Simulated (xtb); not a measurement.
# Run report: Si2SbH6, geometry relaxation (part 1 of 5)

The run: geometry relaxation of Si2SbH6, multiplicity 2. Method and program: GFN0-xTB (xtb 6.7.1).

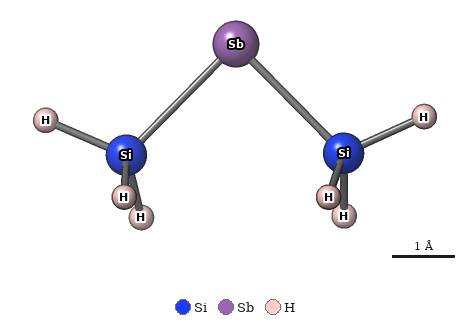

**Figure 1.** The starting structure (ball-and-stick view, seen at a tilt). Sticks mark near contacts.

## Input (geom.xyz)
```
9

Si    -0.764959     1.205843    -1.053250
Sb     1.658453     0.515500    -0.708392
Si     0.883928    -1.179759     1.021860
H     -1.582719     0.086496    -1.498055
H     -0.863599     2.264495    -2.040071
H     -1.356333     1.706348     0.189559
H      2.016220    -1.910894     1.544901
H     -0.046214    -2.158167     0.414345
H      0.167245    -0.555058     2.143452
```

Command:
```bash
xtb geom.xyz -u 1 --gfn 0 --ohess vtight --norestart | tee geom.out
```

## What the program printed
```
* xtb version 6.7.1
   ID    Z sym.   atoms
    1   14 Si     1, 3
    2   51 Sb     2
    3    1 H      4-9

           -------------------------------------------------
          |                Calculation Setup                |
           -------------------------------------------------

          program call               : xtb geom.xyz -u 1 --gfn 0 --ohess vtight --norestart
          coordinate file            : geom.xyz
          omp threads                :                     1

           -------------------------------------------------
          |                 G F N 0 - x T B                 |
           -------------------------------------------------

      * Hamiltonian:
        H0-scaling (s, p, d)           2.000000    2.486800    2.270000
        zeta-weighting                 1.000000
      * Dispersion:
        s8                             2.850000
        a1                             0.800000
        a2                             4.600000
        s9                             0.000000
      * Repulsion:
        kExp                           1.500000
        rExp                           1.000000
      * Coulomb:
        alpha                          0.000000
        third order                    atomic
        anisotropic                    false
      * Polar bond correction:
        rad-shift                      0.053700
        strength                      -0.012900
        en-exp                         3.484700
        en-scale                       0.509700

          ...................................................
          :                      SETUP                      :
          :.................................................:
          :  # basis functions                  42          :
          :  # atomic orbitals                  39          :
          :  # shells                           21          :
          :  # electrons                        19          :
          :  electronic temp.          300.0000000     K    :
          :  accuracy                    1.0000000          :
          :  -> integral cutoff          0.2500000E+02      :
          :  -> integral neglect         0.1000000E-07      :
          ...................................................
  Checking positiv definite overlap ...  done.

         #    Occupation            Energy/Eh            Energy/eV
      -------------------------------------------------------------
         1        2.0000           -0.7009618             -19.0741
       ...           ...                  ...                  ...
         4        2.0000           -0.4762044             -12.9582
         5        2.0000           -0.4756635             -12.9435
         6        2.0000           -0.4736639             -12.8891
         7        2.0000           -0.4722044             -12.8493
         8        2.0000           -0.3959037             -10.7731
         9        2.0000           -0.3918980             -10.6641
        10        1.0000           -0.3628612              -9.8740 (HOMO)
        11                         -0.2454763              -6.6797 (LUMO)
        12                         -0.2445005              -6.6532
        13                         -0.2314410              -6.2978
        14                         -0.2236433              -6.0856
        15                         -0.2216218              -6.0306
       ...                                ...                  ...
        39                          1.4485121              39.4160
      -------------------------------------------------------------
                  HL-Gap            0.1173850 Eh            3.1942 eV
             Fermi-level            0.0000000 Eh            0.0000 eV

 EHT (total)                   0 d,  0 h,  0 min,  0.004 sec
 EHT setup                      ...        0 min,  0.000 sec (  1.835%)
 Coordination number            ...        0 min,  0.000 sec (  0.835%)
 EEQ model density              ...        0 min,  0.000 sec (  1.276%)
 D4 Dispersion                  ...        0 min,  0.000 sec (  2.947%)
 Integral evaluation            ...        0 min,  0.001 sec ( 32.374%)
 Cholesky factorization         ...        0 min,  0.000 sec (  1.276%)
 Zeroth order Hamiltonian       ...        0 min,  0.000 sec ( 10.376%)
 Gradient calculation           ...        0 min,  0.002 sec ( 44.933%)

         :::::::::::::::::::::::::::::::::::::::::::::::::::::
         ::                     SUMMARY                     ::
         :::::::::::::::::::::::::::::::::::::::::::::::::::::
         :: total energy              -9.589184473386 Eh    ::
         :: gradient norm              0.027640771006 Eh/a0 ::
         :: HOMO-LUMO gap              3.194207127748 eV    ::
         ::.................................................::
         :: H0 energy                 -9.614479865704 Eh    ::
         :: repulsion energy           0.080006436556 Eh    ::
         :: electrostat energy        -0.052378136054 Eh    ::
         :: -> Gsolv                   0.000000000000 Eh    ::
         ::    -> Gsasa                0.000000000000 Eh    ::
         ::    -> Gshift               0.000000000000 Eh    ::
         :: dispersion energy         -0.002332908185 Eh    ::
         :: short-range corr.          0.000000000000 Eh    ::
         :: add. restraining           0.000000000000 Eh    ::
         :: total charge              -0.000000000000 e     ::
         :::::::::::::::::::::::::::::::::::::::::::::::::::::

      -----------------------------------------------------------
     |                   =====================                   |
     |                        A N C O P T                        |
     |                   =====================                   |
     |               Approximate Normal Coordinate               |
     |                Rational Function Optimizer                |
      -----------------------------------------------------------
      -----------------------------------------------------------
     |                   =====================                   |
     |                        A N C O P T                        |
     |                   =====================                   |
     |               Approximate Normal Coordinate               |
     |                Rational Function Optimizer                |
      -----------------------------------------------------------

          ...................................................
          :                      SETUP                      :
          :.................................................:
          :   optimization level         verytight          :
          :   max. optcycles                   200          :
          :   ANC micro-cycles                  20          :
          :   degrees of freedom                21          :
          :.................................................:
          :   RF solver                   davidson          :
          :   write xtbopt.log                true          :
          :   linear?                        false          :
          :   energy convergence         0.1000000E-06 Eh   :
          :   grad. convergence          0.2000000E-03 Eh/α :
          :   maxmium RF displ.          1.0000000          :
          :   Hlow (freq-cutoff)         0.1000000E-01      :
          :   Hmax (freq-cutoff)         5.0000000          :
          :   S6 in model hess.         20.0000000          :
          ...................................................

generating ANC from exact Hessian ...
Using Lindh-Hessian (1995)
 Shifting diagonal of input Hessian by    1.0387930841017022E-002
 Lowest  eigenvalues of input Hessian
    0.000000    0.010000    0.010058    0.000000    0.000000    0.000000
    0.000000    0.000000    0.010541    0.011358    0.011465    0.011516
    0.012142    0.023764    0.024558    0.031495    0.033695    0.033869
 Highest eigenvalues
    0.358382    0.373321    0.552151    0.587150    0.609791    0.611859

........................................................................
.............................. CYCLE    1 ..............................
........................................................................
     Diagonalization            ...        0 min,  0.000 sec
 * total energy  :    -9.5891845 Eh     change        0.0000000E+00 Eh
   gradient norm :     0.0276408 Eh/α   predicted     0.0000000E+00 (   0.00%)
   displ. norm   :     0.3850033 α      lambda       -0.8384381E-02
   maximum displ.:     0.2848999 α      in ANC's #15, #14, #8, ...

........................................................................
.............................. CYCLE    2 ..............................
........................................................................
     Diagonalization            ...        0 min,  0.000 sec
 * total energy  :    -9.5857533 Eh     change        0.3431215E-02 Eh
   gradient norm :     0.0706990 Eh/α   predicted    -0.4813587E-02 (-240.29%)
   displ. norm   :     0.2932369 α      lambda       -0.1575030E-01
   maximum displ.:     0.1766094 α      in ANC's #9, #8, #15, ...

........................................................................
.............................. CYCLE    3 ..............................
........................................................................
     Diagonalization            ...        0 min,  0.000 sec
 * total energy  :    -9.5907439 Eh     change       -0.4990680E-02 Eh
   gradient norm :     0.0146530 Eh/α   predicted    -0.8552324E-02 (  71.37%)
   displ. norm   :     0.3394813 α      lambda       -0.3072421E-02
   maximum displ.:     0.2168859 α      in ANC's #8, #9, #6, ...

........................................................................
.............................. CYCLE    4 ..............................
........................................................................
     Diagonalization            ...        0 min,  0.000 sec
 * total energy  :    -9.5911019 Eh     change       -0.3579630E-03 Eh
   gradient norm :     0.0116166 Eh/α   predicted    -0.1713256E-02 ( 378.61%)
   displ. norm   :     0.1511112 α      lambda       -0.1251596E-02
   maximum displ.:     0.0928826 α      in ANC's #8, #9, #15, ...

........................................................................
.............................. CYCLE    5 ..............................
........................................................................
     Diagonalization            ...        0 min,  0.000 sec
 * total energy  :    -9.5917691 Eh     change       -0.6671937E-03 Eh
   gradient norm :     0.0021112 Eh/α   predicted    -0.6400870E-03 (  -4.06%)
   displ. norm   :     0.0449688 α      lambda       -0.5943535E-04
   maximum displ.:     0.0251421 α      in ANC's #14, #9, #3, ...

........................................................................
.............................. CYCLE    6 ..............................
........................................................................
     Diagonalization            ...        0 min,  0.000 sec
 * total energy  :    -9.5917130 Eh     change        0.5606644E-04 Eh
   gradient norm :     0.0057460 Eh/α   predicted    -0.2977867E-04 (-153.11%)
   displ. norm   :     0.0291447 α      lambda       -0.1404289E-03
   maximum displ.:     0.0175641 α      in ANC's #14, #9, #8, ...

........................................................................
.............................. CYCLE    7 ..............................
........................................................................
     Diagonalization            ...        0 min,  0.000 sec
 * total energy  :    -9.5917856 Eh     change       -0.7253574E-04 Eh
   gradient norm :     0.0003290 Eh/α   predicted    -0.7027265E-04 (  -3.12%)
   displ. norm   :     0.0330122 α      lambda       -0.5115680E-05
   maximum displ.:     0.0327675 α      in ANC's #3, #10, #9, ...

........................................................................
.............................. CYCLE    8 ..............................
........................................................................
     Diagonalization            ...        0 min,  0.000 sec
 * total energy  :    -9.5917922 Eh     change       -0.6678913E-05 Eh
   gradient norm :     0.0003713 Eh/α   predicted    -0.2557534E-05 ( -61.71%)
   displ. norm   :     0.0309495 α      lambda       -0.4117084E-05
   maximum displ.:     0.0297326 α      in ANC's #3, #6, #8, ...

........................................................................
.............................. CYCLE    9 ..............................
........................................................................
     Diagonalization            ...        0 min,  0.000 sec
 * total energy  :    -9.5917978 Eh     change       -0.5594311E-05 Eh
   gradient norm :     0.0003837 Eh/α   predicted    -0.2057217E-05 ( -63.23%)
   displ. norm   :     0.0298908 α      lambda       -0.3840480E-05
   maximum displ.:     0.0296474 α      in ANC's #3, #6, #14, ...
```

Time and hardware: the xtb run behind this (9 atoms in its input) took 0.4 s of wall time on one thread of Intel Xeon Platinum 8259CL (Skylake/Cascade Lake). The host was shared, so the time is rough.
